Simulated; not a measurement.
Input of the run:

```
crystal:
  lattice:
    - [3.45156621, 0.0, 0.0]
    - [-1.725783105, 2.9891440207, 0.0]
    - [0.0, 0.0, 11.1314345415]
  atoms:
    - { symbol: Lu, position: [0.0, 0.0, 0.0] }
    - { symbol: Lu, position: [0.0, 0.0, 0.5] }
    - { symbol: Lu, position: [0.3333333333, 0.6666666667, 0.25] }
    - { symbol: Lu, position: [0.6666666667, 0.3333333333, 0.75] }
basis:
  ecutwfc: 600
  ecutrho_ratio: 5
kpoints:
  mp_grid: { grid: [14, 14, 4] }
  band_path:
    path:
      - [[0.0, 0.0, 0.0], [0.5, 0.0, 0.0], [0.33333333, 0.33333333, 0.0], [0.0, 0.0, 0.0], [0.0, 0.0, 0.5], [0.5, 0.0, 0.5], [0.33333333, 0.33333333, 0.5], [0.0, 0.0, 0.5]]
      - [[0.5, 0.0, 0.5], [0.5, 0.0, 0.0]]
      - [[0.33333333, 0.33333333, 0.5], [0.33333333, 0.33333333, 0.0]]
    npoints: 10
hamiltonian:
  xc: pbe
scf:
  occupations: { method: gaussian, width: 0.05 }
  n_extra_bands: 58
output:
  forces: true
  stress: true
  eigenvalues: true
  populations: true
  hubbard: { sites: [{ species: Lu, l: f }] }
  dos: { projected: true, de: 0.02, nscf_kmesh: { grid: [21, 21, 6] } }
  bader: true
magnetization:
  noncollinear: true
  spin_orbit: true
checkpoint:
  read: start.run
  write: ck
  compress: false
  write_wavefunctions: false
  write_every: 100000
```

What will the density of states look like?

It is a metal. The density of states at the Fermi level is about 6.6 per eV and cell (mean within 0.25 eV), or 1.7 per atom. By projected weight, the states within 0.3 eV of the Fermi level are Lu 5d almost alone. Over the range shown, the centre of the Lu 4f weight lies 4.8 eV below the Fermi level, and the shell is essentially full.

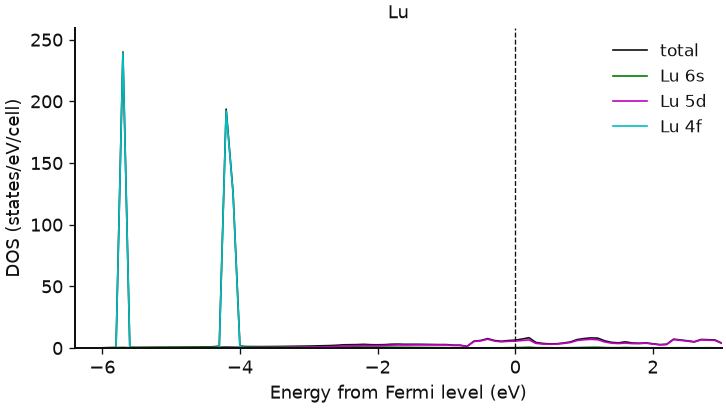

Density of states. Energies are counted from the Fermi level. The partial curves are projected on Löwdin-orthogonalised atomic shells.

Figure made from data computed with an electronic-structure code.

Cost: the run behind this (4 atoms in its input, 2 SCF iterations) took 6.4 min (wall time) on 4 threads (processor not recorded). The program was a development build.
